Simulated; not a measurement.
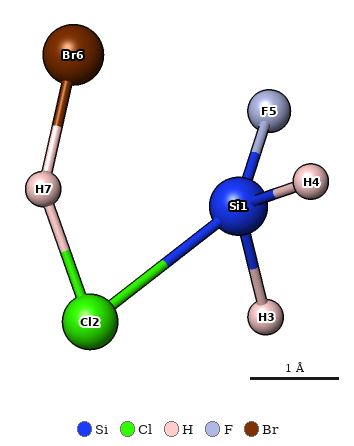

Fig. 1: The input geometry (ball-and-stick view, seen at a tilt; atoms are numbered from 1 in the order of the input). Bond lengths as drawn: Br–H 1.66 Å, Cl–H 1.61 Å, Cl–Si 2.40 Å, F–Si 1.64 Å and H–Si 1.49 to 1.50 Å.

## Molecular dynamics of SiH₃BrClF (part 1 of 4)

The run: molecular dynamics of SiH₃BrClF. Method and program: RKS PBE/def2-SVP.

It belongs to a series of runs on one base structure; here: dynamics from the highest image of the converged band. Figures and captions count atoms from 1; the log counts them from 0 in places.

## Input
```yaml
crystal:
  periodic: [false, false, false]
  atoms:
    - { symbol: Si, position_ang: [-0.157641, -0.035747, -0.014689] }
    - { symbol: Cl, position_ang: [0.059091, 0.467116, 2.326825] }
    - { symbol: H, position_ang: [1.291951, -0.394569, 0.067009] }
    - { symbol: H, position_ang: [-0.47998, 1.346596, -0.466737] }
    - { symbol: F, position_ang: [-0.623169, -1.128223, -1.151999] }
    - { symbol: Br, position_ang: [-2.547568, -0.476571, 0.986691] }
    - { symbol: H, position_ang: [-1.495085, 0.115397, 2.128201] }
basis:
  gaussian: { orbitals: def2-SVP }
hamiltonian:
  xc: pbe
md:
  timestep: 0.5
  n_steps: 200
  ensemble: nve
  temperature: 100.0
  initial_velocities: maxwell_boltzmann
  seed: 11867
```

Hardware: 2 threads of Arm Neoverse V1, 24 GiB of memory available, shared host.

Run as:
```bash
dft run input.yaml --threads 2 --pin off --max-ram 3072MiB --backend cpu --events-out ev --progress --plain --runs-dir out
```

## What the program printed
```
Engine: dft, aarch64-unknown-linux-gnu
Functional definition: PBE
  parameter kappa = 0.804
  parameter beta = 0.06672455060314922
  exchange = pbe_x(kappa = kappa, mu = beta*pi^2/3)
  correlation = pbe_c(beta = beta)
1058 factors; their error is unknown
mean field evaluation 1: about -93172.5924 eV, gradient 3.3e1 eV
mean field evaluation 2: about -93163.8567 eV, gradient 8.1e1 eV
mean field evaluation 4: about -93174.4131 eV, gradient 2.4e0 eV
mean field evaluation 8: about -93174.4297 eV, gradient 4.8e-2 eV
mean field evaluation 16: about -93174.3261 eV, gradient 5.0e-5 eV
mean field -93174.32613103 eV, -3424.0933294888 hartree, gradient 5.0e-5 eV, S^2 0.000000; 0 other end points of the search recorded, 0 dependent functions left out
the calculation of the forces begins
reference -93174.32616054 eV, -3424.0933305732 hartree; 39, 39 occupied and 58, 58 virtual orbitals, 1058 factors
md step     0: t =     0.00 fs  T =   100.0 K  F+E_penalty+E_count = -93174.32613103 eV  E_kin = 0.064630 eV  conserved = -93174.26150103 eV  (26 SCF iters)
these checks for a lower state are left out or cut short: starts, cluster_reference, orbital_swaps, neighbouring_geometries, increment
1058 factors; their error is unknown
mean field -93174.32581031 eV, -3424.0933177027 hartree, gradient 1.1e-5 eV, S^2 0.000000; 0 other end points of the search recorded, 0 dependent functions left out
the calculation of the forces begins
reference -93174.32583983 eV, -3424.0933187874 hartree; 39, 39 occupied and 58, 58 virtual orbitals, 1058 factors
md step     1: t =     0.50 fs  T =    99.5 K  F+E_penalty+E_count = -93174.32581031 eV  E_kin = 0.064312 eV  conserved = -93174.26149854 eV  (30 SCF iters)
[... from here on the SCF iterations and repeated set-up lines of each step are left out, up to the last step ...]
md step     2: t =     1.00 fs  T =    98.0 K  F+E_penalty+E_count = -93174.32485119 eV  E_kin = 0.063359 eV  conserved = -93174.26149194 eV  (30 SCF iters)
md step     3: t =     1.50 fs  T =    95.7 K  F+E_penalty+E_count = -93174.32335686 eV  E_kin = 0.061875 eV  conserved = -93174.26148215 eV  (30 SCF iters)
md step     4: t =     2.00 fs  T =    92.8 K  F+E_penalty+E_count = -93174.32147988 eV  E_kin = 0.060009 eV  conserved = -93174.26147094 eV  (30 SCF iters)
md step     5: t =     2.50 fs  T =    89.6 K  F+E_penalty+E_count = -93174.31939660 eV  E_kin = 0.057937 eV  conserved = -93174.26146001 eV  (30 SCF iters)
md step     6: t =     3.00 fs  T =    86.4 K  F+E_penalty+E_count = -93174.31727801 eV  E_kin = 0.055827 eV  conserved = -93174.26145132 eV  (23 SCF iters)
md step     7: t =     3.50 fs  T =    83.3 K  F+E_penalty+E_count = -93174.31526072 eV  E_kin = 0.053815 eV  conserved = -93174.26144618 eV  (23 SCF iters)
md step     8: t =     4.00 fs  T =    80.4 K  F+E_penalty+E_count = -93174.31342580 eV  E_kin = 0.051981 eV  conserved = -93174.26144518 eV  (22 SCF iters)
md step     9: t =     4.50 fs  T =    77.9 K  F+E_penalty+E_count = -93174.31178950 eV  E_kin = 0.050341 eV  conserved = -93174.26144805 eV  (22 SCF iters)
md step    10: t =     5.00 fs  T =    75.6 K  F+E_penalty+E_count = -93174.31030777 eV  E_kin = 0.048854 eV  conserved = -93174.26145368 eV  (22 SCF iters)
md step    11: t =     5.50 fs  T =    73.4 K  F+E_penalty+E_count = -93174.30889325 eV  E_kin = 0.047433 eV  conserved = -93174.26146042 eV  (22 SCF iters)
md step    12: t =     6.00 fs  T =    71.1 K  F+E_penalty+E_count = -93174.30744051 eV  E_kin = 0.045974 eV  conserved = -93174.26146653 eV  (22 SCF iters)
md step    13: t =     6.50 fs  T =    68.7 K  F+E_penalty+E_count = -93174.30585348 eV  E_kin = 0.044383 eV  conserved = -93174.26147050 eV  (22 SCF iters)
md step    14: t =     7.00 fs  T =    65.9 K  F+E_penalty+E_count = -93174.30406940 eV  E_kin = 0.042598 eV  conserved = -93174.26147140 eV  (22 SCF iters)
md step    15: t =     7.50 fs  T =    62.8 K  F+E_penalty+E_count = -93174.30207472 eV  E_kin = 0.040606 eV  conserved = -93174.26146918 eV  (22 SCF iters)
md step    16: t =     8.00 fs  T =    59.5 K  F+E_penalty+E_count = -93174.29990927 eV  E_kin = 0.038446 eV  conserved = -93174.26146342 eV  (22 SCF iters)
md step    17: t =     8.50 fs  T =    56.0 K  F+E_penalty+E_count = -93174.29766348 eV  E_kin = 0.036208 eV  conserved = -93174.26145539 eV  (22 SCF iters)
md step    18: t =     9.00 fs  T =    52.6 K  F+E_penalty+E_count = -93174.29546303 eV  E_kin = 0.034017 eV  conserved = -93174.26144614 eV  (22 SCF iters)
md step    19: t =     9.50 fs  T =    49.5 K  F+E_penalty+E_count = -93174.29345143 eV  E_kin = 0.032013 eV  conserved = -93174.26143807 eV  (22 SCF iters)
md step    20: t =    10.00 fs  T =    46.9 K  F+E_penalty+E_count = -93174.29176499 eV  E_kin = 0.030334 eV  conserved = -93174.26143096 eV  (22 SCF iters)
md step    21: t =    10.50 fs  T =    45.0 K  F+E_penalty+E_count = -93174.29051717 eV  E_kin = 0.029091 eV  conserved = -93174.26142646 eV  (27 SCF iters)
md step    22: t =    11.00 fs  T =    43.9 K  F+E_penalty+E_count = -93174.28977925 eV  E_kin = 0.028354 eV  conserved = -93174.26142527 eV  (22 SCF iters)
md step    23: t =    11.50 fs  T =    43.5 K  F+E_penalty+E_count = -93174.28957013 eV  E_kin = 0.028143 eV  conserved = -93174.26142744 eV  (22 SCF iters)
md step    24: t =    12.00 fs  T =    44.0 K  F+E_penalty+E_count = -93174.28985325 eV  E_kin = 0.028420 eV  conserved = -93174.26143305 eV  (22 SCF iters)
md step    25: t =    12.50 fs  T =    45.0 K  F+E_penalty+E_count = -93174.29053899 eV  E_kin = 0.029098 eV  conserved = -93174.26144086 eV  (22 SCF iters)
md step    26: t =    13.00 fs  T =    46.5 K  F+E_penalty+E_count = -93174.29149760 eV  E_kin = 0.030047 eV  conserved = -93174.26145039 eV  (22 SCF iters)
md step    27: t =    13.50 fs  T =    48.1 K  F+E_penalty+E_count = -93174.29257453 eV  E_kin = 0.031114 eV  conserved = -93174.26146041 eV  (22 SCF iters)
md step    28: t =    14.00 fs  T =    49.7 K  F+E_penalty+E_count = -93174.29361169 eV  E_kin = 0.032143 eV  conserved = -93174.26146918 eV  (22 SCF iters)
md step    29: t =    14.50 fs  T =    51.1 K  F+E_penalty+E_count = -93174.29447064 eV  E_kin = 0.032995 eV  conserved = -93174.26147552 eV  (22 SCF iters)
md step    30: t =    15.00 fs  T =    51.9 K  F+E_penalty+E_count = -93174.29505254 eV  E_kin = 0.033574 eV  conserved = -93174.26147840 eV  (22 SCF iters)
md step    31: t =    15.50 fs  T =    52.4 K  F+E_penalty+E_count = -93174.29531343 eV  E_kin = 0.033836 eV  conserved = -93174.26147745 eV  (23 SCF iters)
md step    32: t =    16.00 fs  T =    52.3 K  F+E_penalty+E_count = -93174.29527025 eV  E_kin = 0.033797 eV  conserved = -93174.26147285 eV  (23 SCF iters)
md step    33: t =    16.50 fs  T =    51.9 K  F+E_penalty+E_count = -93174.29499663 eV  E_kin = 0.033531 eV  conserved = -93174.26146561 eV  (23 SCF iters)
md step    34: t =    17.00 fs  T =    51.3 K  F+E_penalty+E_count = -93174.29460721 eV  E_kin = 0.033150 eV  conserved = -93174.26145729 eV  (22 SCF iters)
md step    35: t =    17.50 fs  T =    50.7 K  F+E_penalty+E_count = -93174.29423344 eV  E_kin = 0.032784 eV  conserved = -93174.26144965 eV  (22 SCF iters)
md step    36: t =    18.00 fs  T =    50.4 K  F+E_penalty+E_count = -93174.29399523 eV  E_kin = 0.032551 eV  conserved = -93174.26144443 eV  (22 SCF iters)
md step    37: t =    18.50 fs  T =    50.3 K  F+E_penalty+E_count = -93174.29397415 eV  E_kin = 0.032531 eV  conserved = -93174.26144288 eV  (23 SCF iters)
md step    38: t =    19.00 fs  T =    50.7 K  F+E_penalty+E_count = -93174.29419440 eV  E_kin = 0.032749 eV  conserved = -93174.26144540 eV  (23 SCF iters)
md step    39: t =    19.50 fs  T =    51.3 K  F+E_penalty+E_count = -93174.29461610 eV  E_kin = 0.033165 eV  conserved = -93174.26145156 eV  (22 SCF iters)
md step    40: t =    20.00 fs  T =    52.1 K  F+E_penalty+E_count = -93174.29514241 eV  E_kin = 0.033682 eV  conserved = -93174.26146012 eV  (23 SCF iters)
md step    41: t =    20.50 fs  T =    52.9 K  F+E_penalty+E_count = -93174.29563879 eV  E_kin = 0.034169 eV  conserved = -93174.26146935 eV  (23 SCF iters)
md step    42: t =    21.00 fs  T =    53.4 K  F+E_penalty+E_count = -93174.29596001 eV  E_kin = 0.034483 eV  conserved = -93174.26147742 eV  (23 SCF iters)
md step    43: t =    21.50 fs  T =    53.4 K  F+E_penalty+E_count = -93174.29597884 eV  E_kin = 0.034496 eV  conserved = -93174.26148281 eV  (23 SCF iters)
md step    44: t =    22.00 fs  T =    52.8 K  F+E_penalty+E_count = -93174.29561039 eV  E_kin = 0.034126 eV  conserved = -93174.26148449 eV  (23 SCF iters)
md step    45: t =    22.50 fs  T =    51.6 K  F+E_penalty+E_count = -93174.29482797 eV  E_kin = 0.033346 eV  conserved = -93174.26148219 eV  (23 SCF iters)
md step    46: t =    23.00 fs  T =    49.8 K  F+E_penalty+E_count = -93174.29366788 eV  E_kin = 0.032192 eV  conserved = -93174.26147629 eV  (28 SCF iters)
md step    47: t =    23.50 fs  T =    47.6 K  F+E_penalty+E_count = -93174.29222354 eV  E_kin = 0.030756 eV  conserved = -93174.26146771 eV  (22 SCF iters)
md step    48: t =    24.00 fs  T =    45.1 K  F+E_penalty+E_count = -93174.29063085 eV  E_kin = 0.029173 eV  conserved = -93174.26145777 eV  (22 SCF iters)
md step    49: t =    24.50 fs  T =    42.7 K  F+E_penalty+E_count = -93174.28904779 eV  E_kin = 0.027600 eV  conserved = -93174.26144787 eV  (22 SCF iters)
md step    50: t =    25.00 fs  T =    40.5 K  F+E_penalty+E_count = -93174.28763264 eV  E_kin = 0.026193 eV  conserved = -93174.26144004 eV  (22 SCF iters)
md step    51: t =    25.50 fs  T =    38.8 K  F+E_penalty+E_count = -93174.28651988 eV  E_kin = 0.025086 eV  conserved = -93174.26143398 eV  (22 SCF iters)
md step    52: t =    26.00 fs  T =    37.7 K  F+E_penalty+E_count = -93174.28580691 eV  E_kin = 0.024376 eV  conserved = -93174.26143110 eV  (22 SCF iters)
md step    53: t =    26.50 fs  T =    37.3 K  F+E_penalty+E_count = -93174.28553988 eV  E_kin = 0.024108 eV  conserved = -93174.26143177 eV  (22 SCF iters)
md step    54: t =    27.00 fs  T =    37.6 K  F+E_penalty+E_count = -93174.28570916 eV  E_kin = 0.024274 eV  conserved = -93174.26143485 eV  (22 SCF iters)
md step    55: t =    27.50 fs  T =    38.4 K  F+E_penalty+E_count = -93174.28625632 eV  E_kin = 0.024815 eV  conserved = -93174.26144116 eV  (22 SCF iters)
md step    56: t =    28.00 fs  T =    39.7 K  F+E_penalty+E_count = -93174.28708060 eV  E_kin = 0.025632 eV  conserved = -93174.26144893 eV  (22 SCF iters)
md step    57: t =    28.50 fs  T =    41.2 K  F+E_penalty+E_count = -93174.28805904 eV  E_kin = 0.026602 eV  conserved = -93174.26145684 eV  (22 SCF iters)
md step    58: t =    29.00 fs  T =    42.7 K  F+E_penalty+E_count = -93174.28906717 eV  E_kin = 0.027604 eV  conserved = -93174.26146343 eV  (22 SCF iters)
md step    59: t =    29.50 fs  T =    44.2 K  F+E_penalty+E_count = -93174.29000182 eV  E_kin = 0.028534 eV  conserved = -93174.26146742 eV  (22 SCF iters)
md step    60: t =    30.00 fs  T =    45.4 K  F+E_penalty+E_count = -93174.29080139 eV  E_kin = 0.029333 eV  conserved = -93174.26146790 eV  (22 SCF iters)
md step    61: t =    30.50 fs  T =    46.4 K  F+E_penalty+E_count = -93174.29146008 eV  E_kin = 0.029996 eV  conserved = -93174.26146454 eV  (22 SCF iters)
md step    62: t =    31.00 fs  T =    47.3 K  F+E_penalty+E_count = -93174.29203252 eV  E_kin = 0.030575 eV  conserved = -93174.26145777 eV  (22 SCF iters)
md step    63: t =    31.50 fs  T =    48.2 K  F+E_penalty+E_count = -93174.29262691 eV  E_kin = 0.031178 eV  conserved = -93174.26144873 eV  (23 SCF iters)
md step    64: t =    32.00 fs  T =    49.4 K  F+E_penalty+E_count = -93174.29338675 eV  E_kin = 0.031948 eV  conserved = -93174.26143917 eV  (23 SCF iters)
md step    65: t =    32.50 fs  T =    51.1 K  F+E_penalty+E_count = -93174.29446357 eV  E_kin = 0.033033 eV  conserved = -93174.26143089 eV  (22 SCF iters)
md step    66: t =    33.00 fs  T =    53.5 K  F+E_penalty+E_count = -93174.29598643 eV  E_kin = 0.034561 eV  conserved = -93174.26142556 eV  (23 SCF iters)
md step    67: t =    33.50 fs  T =    56.6 K  F+E_penalty+E_count = -93174.29803471 eV  E_kin = 0.036610 eV  conserved = -93174.26142491 eV  (23 SCF iters)
md step    68: t =    34.00 fs  T =    60.6 K  F+E_penalty+E_count = -93174.30061779 eV  E_kin = 0.039189 eV  conserved = -93174.26142898 eV  (23 SCF iters)
md step    69: t =    34.50 fs  T =    65.3 K  F+E_penalty+E_count = -93174.30367118 eV  E_kin = 0.042234 eV  conserved = -93174.26143725 eV  (23 SCF iters)
md step    70: t =    35.00 fs  T =    70.6 K  F+E_penalty+E_count = -93174.30706539 eV  E_kin = 0.045617 eV  conserved = -93174.26144812 eV  (30 SCF iters)
md step    71: t =    35.50 fs  T =    76.1 K  F+E_penalty+E_count = -93174.31062827 eV  E_kin = 0.049169 eV  conserved = -93174.26145956 eV  (28 SCF iters)
md step    72: t =    36.00 fs  T =    81.5 K  F+E_penalty+E_count = -93174.31417513 eV  E_kin = 0.052705 eV  conserved = -93174.26147013 eV  (30 SCF iters)
md step    73: t =    36.50 fs  T =    86.7 K  F+E_penalty+E_count = -93174.31753795 eV  E_kin = 0.056060 eV  conserved = -93174.26147802 eV  (30 SCF iters)
md step    74: t =    37.00 fs  T =    91.5 K  F+E_penalty+E_count = -93174.32059172 eV  E_kin = 0.059110 eV  conserved = -93174.26148211 eV  (30 SCF iters)
md step    75: t =    37.50 fs  T =    95.6 K  F+E_penalty+E_count = -93174.32327089 eV  E_kin = 0.061789 eV  conserved = -93174.26148216 eV  (30 SCF iters)
md step    76: t =    38.00 fs  T =    99.2 K  F+E_penalty+E_count = -93174.32557457 eV  E_kin = 0.064096 eV  conserved = -93174.26147856 eV  (30 SCF iters)
md step    77: t =    38.50 fs  T =   102.3 K  F+E_penalty+E_count = -93174.32756094 eV  E_kin = 0.066089 eV  conserved = -93174.26147208 eV  (30 SCF iters)
md step    78: t =    39.00 fs  T =   105.0 K  F+E_penalty+E_count = -93174.32933380 eV  E_kin = 0.067870 eV  conserved = -93174.26146401 eV  (30 SCF iters)
md step    79: t =    39.50 fs  T =   107.6 K  F+E_penalty+E_count = -93174.33102305 eV  E_kin = 0.069567 eV  conserved = -93174.26145569 eV  (29 SCF iters)
md step    80: t =    40.00 fs  T =   110.3 K  F+E_penalty+E_count = -93174.33276402 eV  E_kin = 0.071315 eV  conserved = -93174.26144885 eV  (30 SCF iters)
md step    81: t =    40.50 fs  T =   113.3 K  F+E_penalty+E_count = -93174.33467550 eV  E_kin = 0.073232 eV  conserved = -93174.26144346 eV  (30 SCF iters)
md step    82: t =    41.00 fs  T =   116.7 K  F+E_penalty+E_count = -93174.33684649 eV  E_kin = 0.075406 eV  conserved = -93174.26144070 eV  (30 SCF iters)
md step    83: t =    41.50 fs  T =   120.5 K  F+E_penalty+E_count = -93174.33932333 eV  E_kin = 0.077882 eV  conserved = -93174.26144083 eV  (29 SCF iters)
md step    84: t =    42.00 fs  T =   124.8 K  F+E_penalty+E_count = -93174.34210608 eV  E_kin = 0.080662 eV  conserved = -93174.26144366 eV  (30 SCF iters)
md step    85: t =    42.50 fs  T =   129.5 K  F+E_penalty+E_count = -93174.34515047 eV  E_kin = 0.083703 eV  conserved = -93174.26144764 eV  (30 SCF iters)
md step    86: t =    43.00 fs  T =   134.5 K  F+E_penalty+E_count = -93174.34838124 eV  E_kin = 0.086927 eV  conserved = -93174.26145377 eV  (30 SCF iters)
md step    87: t =    43.50 fs  T =   139.6 K  F+E_penalty+E_count = -93174.35170143 eV  E_kin = 0.090242 eV  conserved = -93174.26145990 eV  (30 SCF iters)
md step    88: t =    44.00 fs  T =   144.7 K  F+E_penalty+E_count = -93174.35501479 eV  E_kin = 0.093550 eV  conserved = -93174.26146482 eV  (30 SCF iters)
md step    89: t =    44.50 fs  T =   149.7 K  F+E_penalty+E_count = -93174.35824432 eV  E_kin = 0.096777 eV  conserved = -93174.26146742 eV  (30 SCF iters)
md step    90: t =    45.00 fs  T =   154.5 K  F+E_penalty+E_count = -93174.36134958 eV  E_kin = 0.099883 eV  conserved = -93174.26146697 eV  (26 SCF iters)
md step    91: t =    45.50 fs  T =   159.2 K  F+E_penalty+E_count = -93174.36433823 eV  E_kin = 0.102875 eV  conserved = -93174.26146319 eV  (29 SCF iters)
md step    92: t =    46.00 fs  T =   163.7 K  F+E_penalty+E_count = -93174.36726960 eV  E_kin = 0.105813 eV  conserved = -93174.26145660 eV  (30 SCF iters)
md step    93: t =    46.50 fs  T =   168.3 K  F+E_penalty+E_count = -93174.37024764 eV  E_kin = 0.108799 eV  conserved = -93174.26144818 eV  (29 SCF iters)
md step    94: t =    47.00 fs  T =   173.2 K  F+E_penalty+E_count = -93174.37340493 eV  E_kin = 0.111965 eV  conserved = -93174.26143944 eV  (30 SCF iters)
md step    95: t =    47.50 fs  T =   178.6 K  F+E_penalty+E_count = -93174.37687931 eV  E_kin = 0.115447 eV  conserved = -93174.26143194 eV  (30 SCF iters)
md step    96: t =    48.00 fs  T =   184.7 K  F+E_penalty+E_count = -93174.38078845 eV  E_kin = 0.119361 eV  conserved = -93174.26142723 eV  (30 SCF iters)
md step    97: t =    48.50 fs  T =   191.5 K  F+E_penalty+E_count = -93174.38520692 eV  E_kin = 0.123781 eV  conserved = -93174.26142598 eV  (30 SCF iters)
md step    98: t =    49.00 fs  T =   199.2 K  F+E_penalty+E_count = -93174.39015285 eV  E_kin = 0.128724 eV  conserved = -93174.26142868 eV  (30 SCF iters)
md step    99: t =    49.50 fs  T =   207.6 K  F+E_penalty+E_count = -93174.39558438 eV  E_kin = 0.134150 eV  conserved = -93174.26143457 eV  (30 SCF iters)
md step   100: t =    50.00 fs  T =   216.6 K  F+E_penalty+E_count = -93174.40140986 eV  E_kin = 0.139967 eV  conserved = -93174.26144240 eV  (30 SCF iters)
md step   101: t =    50.50 fs  T =   226.0 K  F+E_penalty+E_count = -93174.40750708 eV  E_kin = 0.146056 eV  conserved = -93174.26145062 eV  (30 SCF iters)
md step   102: t =    51.00 fs  T =   235.6 K  F+E_penalty+E_count = -93174.41374771 eV  E_kin = 0.152290 eV  conserved = -93174.26145767 eV  (30 SCF iters)
md step   103: t =    51.50 fs  T =   245.3 K  F+E_penalty+E_count = -93174.42002141 eV  E_kin = 0.158559 eV  conserved = -93174.26146237 eV  (30 SCF iters)
md step   104: t =    52.00 fs  T =   255.0 K  F+E_penalty+E_count = -93174.42625467 eV  E_kin = 0.164791 eV  conserved = -93174.26146406 eV  (30 SCF iters)
md step   105: t =    52.50 fs  T =   264.5 K  F+E_penalty+E_count = -93174.43242112 eV  E_kin = 0.170958 eV  conserved = -93174.26146277 eV  (30 SCF iters)
md step   106: t =    53.00 fs  T =   274.0 K  F+E_penalty+E_count = -93174.43854194 eV  E_kin = 0.177083 eV  conserved = -93174.26145901 eV  (30 SCF iters)
```

Timing: the PBE/def2-SVP dynamics run behind this (7 atoms in its input) needed 5.8 min of wall time on 2 threads of Arm Neoverse V1. The machine was shared, and the program was a development build.
